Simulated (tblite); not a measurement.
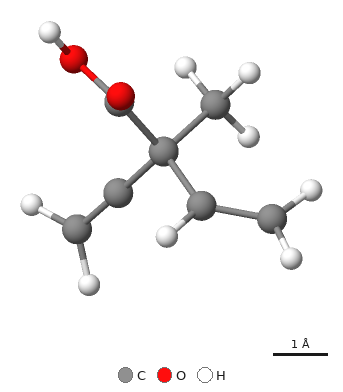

C₇H₉O₂ (multiplicity 2), before the relaxation. The picture is a ball-and-stick view, seen at a tilt.

Theory: GFN2-xTB geometry optimisation, gas phase in tblite 0.8.0.

```xyz
18

C    -0.4600   -2.0001    1.7625
C    -0.1972   -1.0250    0.9300
C     0.1245    0.0766    0.0001
C    -0.5662    1.3747    0.4805
C    -0.3496   -0.3818   -1.3736
C    -1.2967    0.1642   -2.1674
C     1.6385    0.3463   -0.0596
O     2.3546    0.4134   -1.0451
O     2.2068    0.5379    1.1609
H     0.0588   -2.0919    2.7083
H    -1.2404   -2.7253    1.5233
H    -0.3507    2.2104   -0.1714
H    -0.2215    1.6482    1.5009
H    -1.6502    1.2530    0.5512
H     0.1714   -1.2467   -1.7687
H    -1.8672    1.0404   -1.8638
H    -1.5116   -0.2644   -3.1334
H     3.1479    0.6766    0.9536
```

Q: What does the optimiser find from here?

A: The atom that moves furthest after the best rigid fit is H10 (1.67 Å). Largest moves by element: H 1.67 Å, O 1.34 Å, C 0.42 Å. Near-neighbour distances that change, for instance: C5–C6 1.351 → 1.320 Å, C4–H13 1.111 → 1.086 Å, C7–O9 1.360 → 1.340 Å, C3–C4 1.547 → 1.531 Å. Bond angles that change, for instance: C1–C2–C3 179.0° → 143.3°, C2–C3–C7 111.7° → 100.0°, C7–O9–H18 103.5° → 109.8°. Among other motions, groups turn about C3–C7 by about 40°, C3–C5 by about 20°. The energy falls by 9.61 kcal/mol in 167 geometry steps. Cost: 0.75 s on 1 thread of AMD EPYC 9R45 96-Core Processor, on a shared host.

Final geometry:

```xyz
18

C    -0.2032   -1.9915    1.4699
C    -0.4833   -0.8314    0.9736
C    -0.0166    0.1873    0.0199
C    -0.5415    1.5839    0.3614
C    -0.3697   -0.2883   -1.3667
C    -1.3932    0.1260   -2.0892
C     1.4940    0.0727    0.2285
O     2.2066   -0.7175   -0.3368
O     1.9467    0.8830    1.1949
H     0.7083   -2.5476    1.2421
H    -0.8680   -2.4886    2.1604
H    -0.1857    2.3046   -0.3709
H    -0.1968    1.8790    1.3481
H    -1.6276    1.5784    0.3607
H     0.2981   -1.0525   -1.7396
H    -2.0871    0.8756   -1.7499
H    -1.5789   -0.2800   -3.0689
H     2.8889    0.7134    1.3507
```

The end point in the same view:

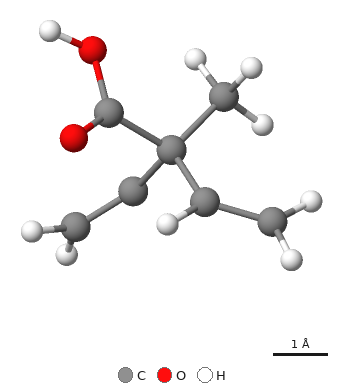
